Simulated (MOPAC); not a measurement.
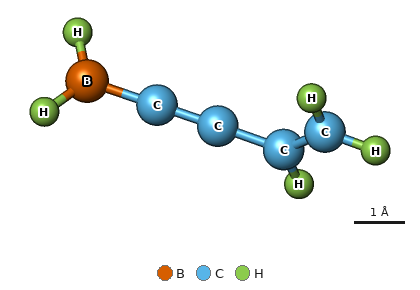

The input geometry (ball-and-stick view, seen at a tilt). Bond lengths as drawn: B–C 1.49 Å, B–H 1.18 Å, C–C 1.29 to 1.41 Å and C–H 1.08 to 1.10 Å.

Excited-state calculation of C$_{4}$H$_{5}$B (part 1 of 2)

C$_{4}$H$_{5}$B, computed with INDO/S, RHF, COSMO solvent dmso (MOPAC 23.2.5).

The geometry was optimised with PM6.

### Input file (run.mop)
```
INDO N**2=2.008 CIS C.I.=20 WRTCI=8 1SCF SINGLET MAXCI=100 EPS=46.8 THREADS=1 AUX(PRECISION=6)
C4H5B charge 0

B      1.044203 +1     2.100223 +1    -1.441596 +1
C      0.515513 +1     0.869224 +1    -0.792895 +1
C      0.054291 +1    -0.200568 +1    -0.230568 +1
C     -0.440996 +1    -1.374857 +1     0.361581 +1
C     -1.028554 +1    -1.410940 +1     1.561470 +1
H      2.177018 +1     2.384499 +1    -1.253280 +1
H      0.305112 +1     2.734582 +1    -2.113017 +1
H     -0.307540 +1    -2.284194 +1    -0.247379 +1
H     -1.177394 +1    -0.540134 +1     2.187514 +1
H     -1.404655 +1    -2.325018 +1     2.004028 +1
```

Run on 1 thread of AMD EPYC (Zen 3), 64 GiB of memory available, shared host.

Command:
```bash
mopac run.mop
```

### Log
```
MOPAC v23.2.5
INDO CALCULATION RESULTS

 *  INDO       - The INDO Hamiltonian to be used
 *  MAXCI =  100 maximum CI states computed
 *  WRTCI =    8 maximum CI states printed
 *  CIS        - C.I. USES 1 ELECTRON EXCITATIONS ONLY
 *  SINGLET    - SPIN STATE DEFINED AS A SINGLET
 *  C.I.=20    - 20 M.O.S TO BE USED IN C.I.
 *  EPS=46.8   - USE COSMO IMPLICIT SOLVATION MODEL
 *  N**2=2.008 - USED IN COSMO-CI
 *  1SCF       - DO 1 SCF AND THEN STOP
 *  THREADS=1  - MULTI-THREADING NOT USED
 *  AUX        - OUTPUT AUXILIARY INFORMATION
 *  WARNING: Specified print options may not behave as expected with INDO
INDO N**2=2.008 CIS C.I.=20 WRTCI=8 1SCF SINGLET MAXCI=100 EPS=46.8 THREADS=1 AUX(PRECISION=6)
 C4H5B charge 0

   ATOM   CHEMICAL          X               Y               Z
  NUMBER   SYMBOL      (ANGSTROMS)     (ANGSTROMS)     (ANGSTROMS)

     1       B          1.04420300  *   2.10022300  *  -1.44159600  *
     2       C          0.51551300  *   0.86922400  *  -0.79289500  *
     3       C          0.05429100  *  -0.20056800  *  -0.23056800  *
     4       C         -0.44099600  *  -1.37485700  *   0.36158100  *
     5       C         -1.02855400  *  -1.41094000  *   1.56147000  *
     6       H          2.17701800  *   2.38449900  *  -1.25328000  *
     7       H          0.30511200  *   2.73458200  *  -2.11301700  *
     8       H         -0.30754000  *  -2.28419400  *  -0.24737900  *
     9       H         -1.17739400  *  -0.54013400  *   2.18751400  *
    10       H         -1.40465500  *  -2.32501800  *   2.00402800  *

          CARTESIAN COORDINATES

    NO.       ATOM           X           Y           Z

     1         B          1.0442      2.1002     -1.4416
     2         C          0.5155      0.8692     -0.7929
     3         C          0.0543     -0.2006     -0.2306
     4         C         -0.4410     -1.3749      0.3616
     5         C         -1.0286     -1.4109      1.5615
     6         H          2.1770      2.3845     -1.2533
     7         H          0.3051      2.7346     -2.1130
     8         H         -0.3075     -2.2842     -0.2474
     9         H         -1.1774     -0.5401      2.1875
    10         H         -1.4047     -2.3250      2.0040

           Empirical Formula: C4 H5 B  =    10 atoms

      MOLECULAR POINT GROUP   :   Cs

 SINGLET STATE CALCULATION

      RHF CALCULATION, NO. OF DOUBLY OCCUPIED LEVELS = 12

 ALL CONVERGERS ARE NOW FORCED ON
 SHIFT=10, PULAY ON, CAMP-KING ON
 AND ITERATION COUNTER RESET

 Summary of symmetry occupancy in each shell:

 SHELL
    1   12
    v   13
 TOTAL  25

                     MOLECULAR ORBITALS

    ROOT NO.    1           2           3           4           5           6

           -37.16441   -31.32092   -26.08833   -22.63098   -20.04268   -17.17876

  S  B   1   0.04152     0.23976     0.30810     0.51624     0.22663     0.10619
 PX  B   1  -0.01171    -0.05297    -0.03747     0.00278     0.03154     0.06163
 PY  B   1  -0.02625    -0.12426    -0.08361     0.00087     0.08736     0.11166
 PZ  B   1   0.01462     0.06428     0.04724    -0.00443    -0.03308    -0.08226

  S  C   2   0.18172     0.60891     0.30310     0.03458    -0.12608    -0.14037
 PX  C   2  -0.03691    -0.05188     0.04837     0.14841     0.03625     0.02001
 PY  C   2  -0.07980    -0.12679     0.13146     0.32158     0.14673    -0.06265
 PZ  C   2   0.04694     0.06046    -0.05221    -0.18950    -0.02167    -0.06231

  S  C   3   0.42912     0.46965    -0.23376    -0.23791     0.08489     0.13127
 PX  C   3  -0.05504     0.10555     0.09171    -0.05552    -0.15293    -0.00072
 PY  C   3  -0.10022     0.21560     0.28106    -0.19845    -0.19070    -0.24105
 PZ  C   3   0.07663    -0.13924    -0.08653     0.04197     0.24496    -0.08453

  S  C   4   0.60107    -0.11987    -0.27529     0.24425    -0.07066    -0.09114
 PX  C   4  -0.02192     0.09618    -0.15237     0.00410     0.04706     0.23814
 PY  C   4   0.07707     0.10517    -0.11750    -0.18756     0.48506     0.00716
 PZ  C   4   0.07348    -0.16003     0.27129    -0.07719     0.08058    -0.48775

  S  C   5   0.47999    -0.32724     0.42732    -0.15958     0.01569     0.01639
 PX  C   5   0.07751    -0.01200    -0.08872     0.07385     0.05436    -0.26664
 PY  C   5   0.02885     0.02969    -0.05493    -0.10351     0.43288    -0.07535
 PZ  C   5  -0.14940     0.03559     0.16301    -0.19033     0.04623     0.52324

  S  H   6   0.01092     0.07998     0.13486     0.28881     0.16278     0.12044

  S  H   7   0.01096     0.08000     0.13474     0.28769     0.16249     0.11653

  S  H   8   0.22726    -0.05145    -0.18051     0.26025    -0.36162     0.18616

  S  H   9   0.19246    -0.13096     0.25367    -0.22236     0.28207     0.22058

  S  H  10   0.17206    -0.16462     0.30159    -0.08983    -0.26039     0.30019

    ROOT NO.    7           8           9          10          11          12

           -14.96583   -14.83835   -13.41617   -11.91993    -9.95325    -8.36040

  S  B   1   0.00526     0.12364     0.02149     0.00053     0.00071    -0.00031
 PX  B   1   0.56257     0.14574     0.10564    -0.16637    -0.08169     0.09689
 PY  B   1  -0.08132     0.42329     0.24449     0.03399     0.16408    -0.02033
 PZ  B   1   0.24188    -0.22332    -0.13518    -0.07299     0.25286     0.04148

  S  C   2  -0.01257    -0.25337    -0.07579    -0.00035    -0.00266     0.00002
 PX  C   2   0.26734    -0.15997    -0.10658     0.22257    -0.20834    -0.43725
 PY  C   2  -0.06821    -0.29400    -0.26589    -0.03693     0.41298     0.07925
 PZ  C   2   0.13805     0.18463     0.11955     0.11296     0.59980    -0.20701

  S  C   3   0.00941     0.18887    -0.08648     0.00015     0.00288    -0.00033
 PX  C   3   0.19344     0.01132     0.12520     0.48530    -0.15155    -0.45322
 PY  C   3  -0.02676     0.12859     0.25335    -0.08514     0.27562     0.08456
 PZ  C   3   0.08964    -0.00375    -0.16858     0.23556     0.41287    -0.21139

  S  C   4  -0.00265    -0.05553     0.02309     0.00005     0.00170    -0.00011
 PX  C   4   0.08607    -0.06637    -0.06536     0.52949     0.04022     0.32482
 PY  C   4  -0.01143     0.10303    -0.37500    -0.09456    -0.07231    -0.05852
 PZ  C   4   0.05547     0.16143    -0.00533     0.25595    -0.12324     0.15569

  S  C   5   0.00151     0.02002    -0.00060    -0.00016    -0.06052    -0.00087
 PX  C   5   0.04759     0.01341     0.06656     0.38838    -0.05227     0.50433
 PY  C   5  -0.02203    -0.30604     0.41195    -0.06856    -0.02619    -0.08969
 PZ  C   5   0.01170    -0.14634     0.01159     0.18833     0.08517     0.24533

  S  H   6   0.49551     0.25264     0.14122    -0.17002     0.00258     0.13245

  S  H   7  -0.46620     0.30282     0.14432     0.17089    -0.00518    -0.13267

  S  H   8  -0.01098    -0.19372     0.30576     0.00070     0.13832     0.00186

  S  H   9  -0.01466    -0.28602     0.32666     0.00034     0.01580     0.00019

  S  H  10   0.00731     0.19258    -0.36303    -0.00008     0.05961     0.00089

    ROOT NO.   13          14          15          16          17          18

            -0.30787     0.54744     1.59352     2.60507     2.63656     3.12333

  S  B   1  -0.00401    -0.00014     0.63985     0.01283     0.00977     0.26043
 PX  B   1  -0.21877     0.00317    -0.04502     0.09442     0.10008     0.09587
 PY  B   1   0.44263    -0.00843    -0.09293    -0.21462    -0.12840     0.22248
 PZ  B   1   0.65439    -0.01551     0.06362    -0.34339    -0.17627    -0.11341

  S  C   2   0.00588     0.00057    -0.41538     0.00179     0.00248     0.19219
 PX  C   2  -0.01473     0.48697    -0.01962    -0.39023     0.32228    -0.08087
 PY  C   2   0.03843    -0.08938    -0.05605     0.33213     0.08780    -0.18606
 PZ  C   2   0.06873     0.22843     0.01875     0.33195     0.44501     0.09304

  S  C   3  -0.00752     0.00009     0.26907    -0.01096    -0.00800    -0.40285
 PX  C   3   0.14632    -0.23049     0.02975     0.39512    -0.36385     0.03042
 PY  C   3  -0.29088     0.04738     0.06965    -0.31219    -0.07040     0.07081
 PZ  C   3  -0.44183    -0.09833    -0.03436    -0.28308    -0.44035    -0.03101

  S  C   4   0.00816    -0.00034    -0.15889     0.01472     0.00931     0.49023
 PX  C   4  -0.02232    -0.44313    -0.04239    -0.21999     0.38861     0.03997
 PY  C   4   0.02649     0.07825    -0.09951     0.04653    -0.06433     0.10205
 PZ  C   4   0.03518    -0.21551     0.04861    -0.10309     0.18929    -0.04940

  S  C   5   0.06369    -0.00196     0.05517     0.09143     0.05147    -0.29792
 PX  C   5   0.03085     0.54044     0.01897     0.15252    -0.25770    -0.04676
 PY  C   5   0.00461    -0.09582     0.00050    -0.03116     0.04316    -0.00550
 PZ  C   5  -0.02526     0.26256    -0.03691     0.06188    -0.13099     0.09704

  S  H   6   0.00161    -0.09539    -0.36653     0.04268    -0.09905    -0.24149

  S  H   7   0.00190     0.09542    -0.36624    -0.06148     0.08387    -0.24020

  S  H   8  -0.09300     0.00240     0.07547    -0.09400    -0.05317    -0.28616

  S  H   9  -0.01066     0.00043    -0.01003    -0.03260    -0.01857     0.15103

  S  H  10  -0.05737     0.00190    -0.04233    -0.08364    -0.04719     0.16971

    ROOT NO.   19          20          21          22          23          24

             4.30004     5.40883     5.67134     7.14179     7.65029    10.27893

  S  B   1   0.08514    -0.00572    -0.00212     0.07655    -0.03213    -0.05665
 PX  B   1   0.13205     0.13081     0.67364    -0.14010     0.05161     0.06398
 PY  B   1   0.32119     0.25536    -0.13010    -0.33765     0.12065     0.14939
 PZ  B   1  -0.14815    -0.15017     0.31563     0.17474    -0.06500    -0.07936

  S  C   2   0.30971     0.21723    -0.00447    -0.13878     0.03429    -0.04100
 PX  C   2  -0.01755     0.00970    -0.13331    -0.12925     0.05129     0.10432
 PY  C   2  -0.08858     0.10068     0.02552    -0.27465     0.12637     0.25045
 PZ  C   2  -0.00232     0.00937    -0.06408     0.16787    -0.06026    -0.12472

  S  C   3  -0.22050     0.03862     0.00244    -0.29786     0.14090     0.14663
 PX  C   3  -0.07583    -0.04008     0.05628     0.07448    -0.01090     0.06768
 PY  C   3  -0.08965    -0.24189    -0.00629     0.10884    -0.04514     0.13081
 PZ  C   3   0.12926    -0.00343     0.02609    -0.11438     0.00576    -0.09251

  S  C   4  -0.20027    -0.34156     0.00572     0.01309     0.02016     0.21123
 PX  C   4   0.11117    -0.08950    -0.01749     0.05191    -0.03915    -0.20169
 PY  C   4   0.17687     0.16568    -0.00243     0.46682    -0.31323     0.16997
 PZ  C   4  -0.16792     0.24523    -0.01211     0.06402    -0.03361     0.47911

  S  C   5   0.47967    -0.29962     0.00343    -0.00777    -0.00087    -0.12526
 PX  C   5  -0.02141     0.13217     0.00313     0.03071     0.07995    -0.25751
 PY  C   5   0.02192     0.03854    -0.00215     0.28487     0.64668    -0.01987
 PZ  C   5   0.05392    -0.25924     0.00648     0.04062     0.07108     0.52472

  S  H   6  -0.18075    -0.12054    -0.44515     0.10852    -0.03760    -0.03950

  S  H   7  -0.17687    -0.10589     0.45209     0.11194    -0.03847    -0.03991

  S  H   8   0.18527     0.41560    -0.00871     0.35719    -0.18342     0.22910

  S  H   9  -0.37362     0.27049    -0.00266    -0.23789    -0.42800    -0.18742

  S  H  10  -0.28854     0.34081    -0.00528     0.23240     0.42607    -0.17108

    ROOT NO.   25

            13.90224

  S  B   1  -0.07774
 PX  B   1   0.07406
 PY  B   1   0.17282
 PZ  B   1  -0.09139

  S  C   2  -0.15057
 PX  C   2   0.16881
 PY  C   2   0.39169
 PZ  C   2  -0.20653

  S  C   3   0.03513
 PX  C   3   0.21957
 PY  C   3   0.51196
 PZ  C   3  -0.26663

  S  C   4   0.06361
 PX  C   4   0.19822
 PY  C   4   0.30431
 PZ  C   4  -0.29790

  S  C   5   0.08588
 PX  C   5   0.12188
 PY  C   5   0.02098
 PZ  C   5  -0.24407

  S  H   6  -0.04023

  S  H   7  -0.04043

  S  H   8   0.03086

  S  H   9   0.05223

  S  H  10   0.08070

 Reference determinate nber   1 is ALPHA 1 -  12
 SINGLE excitations FROM orbs   3 to  12 INTO orbs  13 to  22

 CI excitations=  100:        =100
 The lowest  100 spin-adapted configurations of multiplicity=  1
     sym   eV   cm**-1 -dets- dipole oscilator X FRAG ....Excitations named from first reference determinate
                       tot  #  Debye  strength

   1      0.000      0.  1  1  1.8534 0.000000 0  0 (    )->(       )
   2      3.483  28095.  1  1 12.7955 0.000788 1  1 (  12)->(  13   )
   3      5.100  41138.  1  1  6.2684 0.000601 1  1 (  11)->(  14   )
   4      5.755  46417.  1  1  0.6519 1.000844 1  1 (  12)->(  14   )
   5      5.888  47493.  1  1 14.5010 0.001828 1  1 (  12)->(  15   )
   6      5.923  47769.  1  1  6.3053 0.746788 1  1 (  11)->(  13   )
   7      5.981  48243.  1  1  7.7266 0.030351 1  1 (  12)->(  16   )
   8      6.577  53049.  1  1  8.0284 0.000933 1  1 (  11)->(  15   )
   9      6.663  53738.  1  1  4.5582 0.000043 1  1 (  12)->(  18   )
  10      6.934  55927.  1  1  4.6999 0.101227 1  1 (  12)->(  17   )
  11      7.018  56600.  1  1  1.9338 0.020048 1  1 (  11)->(  17   )
  12      7.086  57150.  1  1 13.2868 0.000377 1  1 (  10)->(  13   )
  13      7.896  63689.  1  1  2.1115 0.001307 1  1 (  12)->(  19   )
  14      8.217  66275.  1  1  1.2698 0.078594 1  1 (  11)->(  16   )
  15      8.262  66639.  1  1  2.0665 0.005426 1  1 (  11)->(  18   )
  16      8.640  69684.  1  1  2.5792 0.002820 1  1 (   9)->(  14   )
  17      8.745  70537.  1  1  1.5397 0.156680 1  1 (  10)->(  14   )
  18      8.771  70746.  1  1  1.4164 0.080875 1  1 (  12)->(  20   )
  19      8.953  72211.  1  1  2.3519 0.000016 1  1 (   7)->(  13   )
  20      9.010  72668.  1  1 14.9181 0.011203 1  1 (   9)->(  13   )
  21      9.593  77371.  1  1  8.1930 0.023998 1  1 (  10)->(  16   )
  22      9.605  77472.  1  1 15.0030 0.003827 1  1 (  10)->(  15   )
  23      9.625  77630.  1  1  5.6877 0.001301 1  1 (   8)->(  13   )
  24      9.860  79524.  1  1  5.7717 0.000575 1  1 (  11)->(  19   )
  25     10.165  81983.  1  1  5.1492 0.074820 1  1 (  10)->(  17   )
  26     10.165  81988.  1  1  4.9884 0.004985 1  1 (  10)->(  18   )
  27     10.390  83804.  1  1  2.5322 0.034892 1  1 (  12)->(  22   )
  28     10.480  84526.  1  1 18.1561 0.009861 1  1 (  12)->(  21   )
  29     10.738  86605.  1  1  6.6876 0.029089 1  1 (   8)->(  14   )
  30     10.818  87252.  1  1 11.6895 0.000007 1  1 (  11)->(  21   )
  31     11.043  89068.  1  1  6.8351 0.001782 1  1 (   9)->(  17   )
  32     11.095  89491.  1  1  7.9262 0.012106 1  1 (  11)->(  20   )
  33     11.327  91361.  1  1  9.8583 0.003741 1  1 (   9)->(  16   )
  34     11.395  91911.  1  1  2.9998 0.011828 1  1 (  10)->(  19   )
  35     11.470  92511.  1  1 16.6191 0.116671 1  1 (   9)->(  15   )
  36     11.869  95730.  1  1  0.6766 0.064032 1  1 (   7)->(  15   )
  37     11.937  96280.  1  1  5.3798 0.005112 1  1 (   6)->(  14   )
  38     12.119  97745.  1  1 14.6975 0.019024 1  1 (   7)->(  14   )
  39     12.147  97973.  1  1  4.1000 0.061820 1  1 (  11)->(  22   )
  40     12.158  98059.  1  1  0.9448 0.013820 1  1 (  10)->(  20   )
  41     12.331  99453.  1  1  6.6932 0.132577 1  1 (   9)->(  18   )
  42     12.371  99776.  1  1  7.3706 0.054243 1  1 (   8)->(  15   )
  43     12.534 101097.  1  1  1.1168 0.077771 1  1 (   8)->(  16   )
  44     12.699 102427.  1  1  2.6728 0.077816 1  1 (   8)->(  17   )
  45     12.762 102936.  1  1  7.4434 0.003994 1  1 (   7)->(  16   )
  46     13.280 107114.  1  1 17.7324 0.023478 1  1 (   6)->(  13   )
  47     13.453 108507.  1  1  3.7463 0.053737 1  1 (   9)->(  19   )
  48     13.529 109119.  1  1 10.4863 0.014792 1  1 (   7)->(  17   )
  49     13.803 111327.  1  1  2.9609 0.046262 1  1 (  10)->(  22   )
  50     13.851 111719.  1  1  2.8603 0.032846 1  1 (   8)->(  18   )
  51     14.225 114732.  1  1 18.6661 0.017883 1  1 (  10)->(  21   )
  52     14.265 115053.  1  1 10.6492 0.051802 1  1 (   7)->(  18   )
  53     14.389 116058.  1  1  1.0239 0.059200 1  1 (   9)->(  20   )
  54     14.793 119310.  1  1  9.6530 0.042839 1  1 (   6)->(  17   )
  55     15.132 122049.  1  1  3.3680 0.007776 1  1 (   5)->(  14   )
  56     15.251 123007.  1  1  5.8634 0.117331 1  1 (   8)->(  19   )
  57     15.413 124313.  1  1 19.4304 0.005778 1  1 (   6)->(  15   )
  58     15.431 124460.  1  1 12.6770 0.060580 1  1 (   6)->(  16   )
  59     15.560 125498.  1  1 13.8513 0.042541 1  1 (   7)->(  19   )
  60     15.659 126300.  1  1 20.2693 0.040654 1  1 (   9)->(  21   )
  61     15.856 127885.  1  1  9.5096 0.039640 1  1 (   6)->(  18   )
  62     15.862 127936.  1  1 15.5615 0.033437 1  1 (   5)->(  13   )
  63     15.876 128046.  1  1  3.0548 0.112078 1  1 (   7)->(  21   )
  64     15.962 128740.  1  1 11.0116 0.092370 1  1 (   8)->(  21   )
  65     16.428 132499.  1  1  8.5411 0.001612 1  1 (   8)->(  20   )
  66     16.512 133183.  1  1  4.6632 0.180131 1  1 (   9)->(  22   )
  67     16.938 136614.  1  1 16.5012 0.032192 1  1 (   7)->(  20   )
  68     16.973 136900.  1  1  6.4040 0.026783 1  1 (   6)->(  19   )
  69     17.604 141986.  1  1  7.4293 0.047196 1  1 (   5)->(  17   )
  70     17.762 143261.  1  1  5.9436 0.368067 1  1 (   4)->(  13   )
  71     17.791 143498.  1  1  3.6904 0.020498 1  1 (   6)->(  20   )
  72     18.074 145774.  1  1 10.4729 0.078965 1  1 (   5)->(  16   )
  73     18.075 145789.  1  1  4.7711 0.078724 1  1 (   8)->(  22   )
  74     18.085 145869.  1  1 17.2742 0.008594 1  1 (   5)->(  15   )
  75     18.102 146006.  1  1 12.6760 0.025051 1  1 (   7)->(  22   )
  76     18.551 149624.  1  1  6.4478 0.049885 1  1 (   4)->(  14   )
  77     18.737 151121.  1  1  7.2728 0.017865 1  1 (   5)->(  18   )
  78     19.404 156501.  1  1  7.4759 0.193249 1  1 (   6)->(  22   )
  79     19.884 160376.  1  1 23.0765 0.008474 1  1 (   6)->(  21   )
  80     19.906 160556.  1  1  4.6627 0.016014 1  1 (   5)->(  19   )
  81     20.029 161544.  1  1  7.6585 0.000461 1  1 (   4)->(  15   )
  82     20.309 163805.  1  1  0.8742 0.016115 1  1 (   4)->(  16   )
  83     20.413 164646.  1  1  2.1987 0.031256 1  1 (   4)->(  17   )
  84     20.859 168241.  1  1  1.4115 0.109477 1  1 (   5)->(  20   )
  85     21.539 173724.  1  1  1.8027 0.264935 1  1 (   3)->(  14   )
  86     21.578 174036.  1  1  2.3688 0.002275 1  1 (   4)->(  18   )
  87     21.699 175013.  1  1 14.1320 0.143246 1  1 (   3)->(  13   )
  88     22.556 181924.  1  1 20.9347 0.006259 1  1 (   5)->(  21   )
```

Run time: the MOPAC run behind this (10 atoms in its input) took 0.26 s on one thread of AMD EPYC 7R13 (Zen 3). The machine was shared with other jobs.
